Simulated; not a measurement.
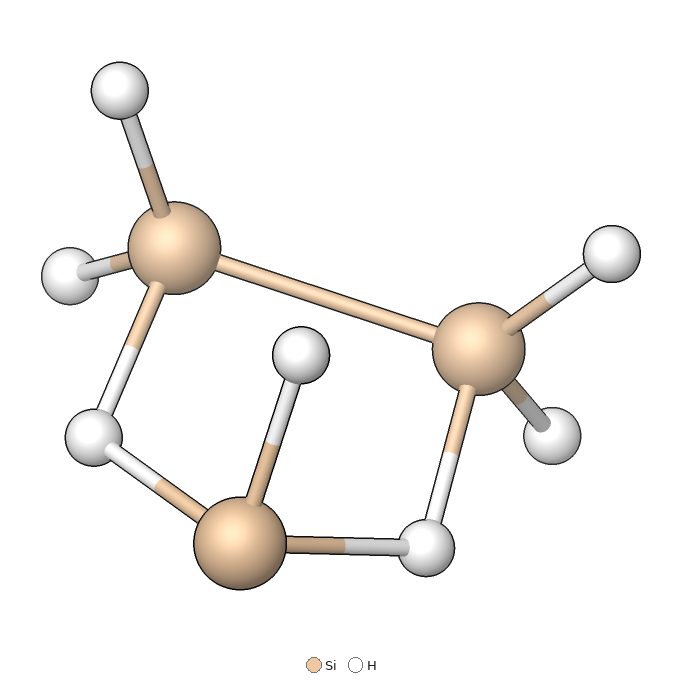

The species has charge +1 and is a spin singlet. The geometry was computed by an optimisation with PBE0-D4/def2-TZVP. No frequency run is at hand to confirm it as a minimum. Level of theory: RKS PBE0-D4/def2-TZVPP.

Predict the main results.

The species is Si₃H₇⁺.
- HOMO energy (Kohn–Sham orbital): −12.44 eV
- LUMO energy (Kohn–Sham orbital): −6.67 eV
- HOMO–LUMO gap: 5.78 eV
- dispersion correction: −18.2 kJ/mol

The PBE0-D4/def2-TZVPP run behind this (10 atoms in its input) took 3 s of wall time on 2 threads of Intel Xeon Platinum 8488C. The host was shared, and the program was a development build.
